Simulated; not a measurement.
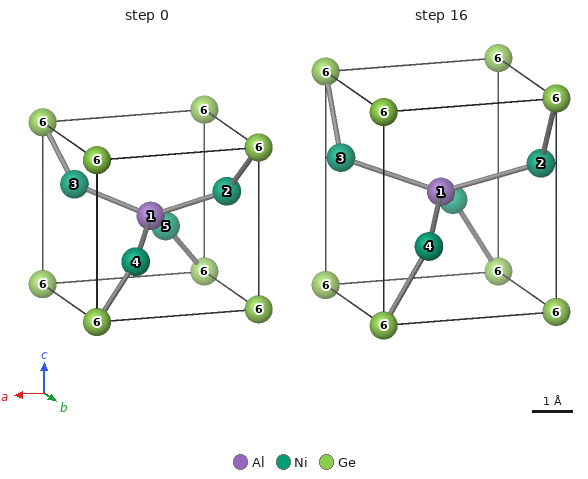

The structure of a crystal of AlNi₄Ge (a generated structure, set up in P-4) (coarse preliminary run) before (left) and after (right) a relaxation, at one scale.

Style: ball-and-stick. Shown: the cell of the calculation, from a free direction.

These are results of an electronic-structure code, DFT PBE, scalar-relativistic, plane waves, PAW, not measurements. Set-up: plane-wave cutoff 420 eV; k-point mesh 4 × 4 × 4; occupations gaussian; smearing width 0.1 eV; collinear spin; cell and atoms relaxed; force threshold 0.04 eV/Å; at most 70 steps.

Question: Summarise the run.

Answer: After 13 accepted moves (16 points after the start) the energy has fallen by 1452 meV per atom. The largest force component goes from 5.1 to 0.016 eV/Å. The pressure goes from 81.45 to −0.03 GPa. At 3 points the geometry stayed and the basis and grid were re-selected for the new cell (energy shift of 64.2 meV per atom at most each time). The largest moves relative to the cell, 0.50 Å, are those of Ni2, Ni3, Ni4 and Ni5. Ni2 goes roughly along [−3 0 −1]. Al and Ge stay in place. The volume changes by +50.4 %, with a = b 4.269 → 4.560 Å (+6.8 %), c 4.168 → 5.495 Å (+31.8 %). Some distances before and after: Al1–Ni2 2.074 → 2.647 Å, Ni2–Ge6 1.851 → 2.280 Å, Al1–Ni2 (another image) 2.847 → 2.653 Å, Ni2–Ni3 2.510 → 2.394 Å. Among the angles between lasting bonds that change: Ni2–Ni3–Ni5 89.5° → 120.6°, Ni2–Ge6–Ni3 85.4° → 63.3°, Al1–Ni3–Ge6 138.3° → 118.4°. The space group (tolerance 0.01 Å) goes from P-4 (No. 81) to P-4m2 (No. 115). The program noted that the starting moments weren't kept. The run may lie on a higher electronic state than the lowest, so the end point isn't shown to be the ground-state structure. The run took 3.5 min on 4 threads of Intel(R) Xeon(R) Processor @ 2.70GHz (shared host), peak memory 0.62 GiB.

Limits of the set-up: the k-point mesh is coarse for a cell with partly filled bands.
